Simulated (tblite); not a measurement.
```xyz
17
charge 0, multiplicity 1
C    -2.2868   -0.2504    0.8024
C    -1.6150   -0.2834   -0.5762
C    -0.1421   -0.0487   -0.4106
O     0.6262   -1.0633   -0.3209
Al    2.3884   -1.2809   -0.0253
O     2.5850    0.5501    0.0335
C     1.7075    1.4227   -0.0894
F     2.1448    2.6932    0.0060
C     0.3527    1.2508   -0.3069
H    -3.3492   -0.4537    0.6983
H    -1.8494   -1.0051    1.4509
H    -2.1605    0.7242    1.2670
H    -2.0491    0.4875   -1.2131
H    -1.7697   -1.2629   -1.0302
H     2.6190   -1.8072    1.4028
H     3.0814   -1.7692   -1.3081
H    -0.2903    2.1084   -0.3901
```

What structure does this define?

The molecule is C5H8AlFO2. The point group is C1. Coordination, clear cases only: 2 C tetrahedral; 3 C trigonal planar; 2 O bent.

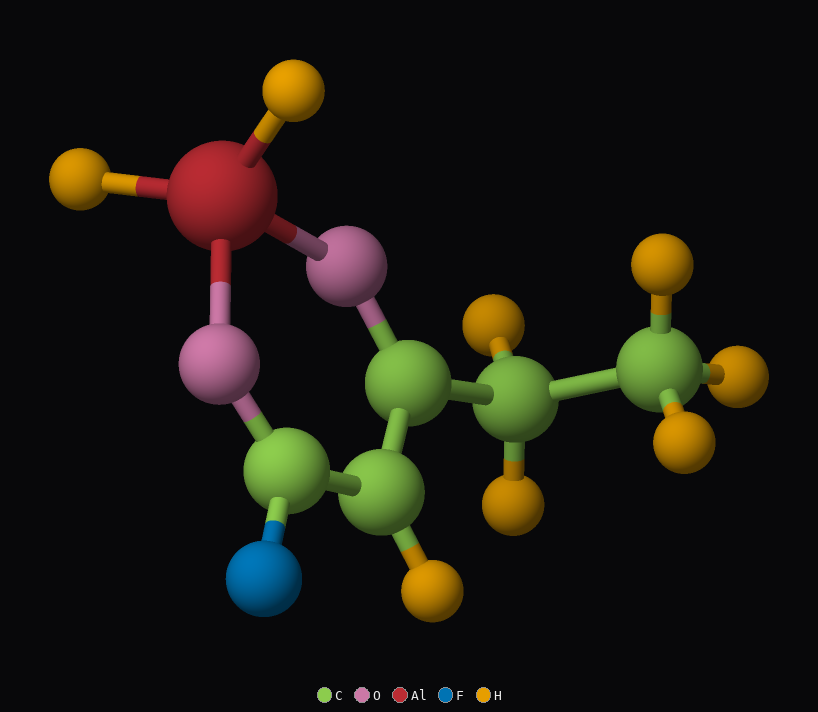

(Drawn from a calculation with tblite.)

The GFN2-xTB harmonic vibrations run behind this (17 atoms in its input) needed 0.55 s (wall time) on one thread of Arm Neoverse V2, with a peak memory of 0.18 GiB. The host was shared with other jobs, which can slow a run.
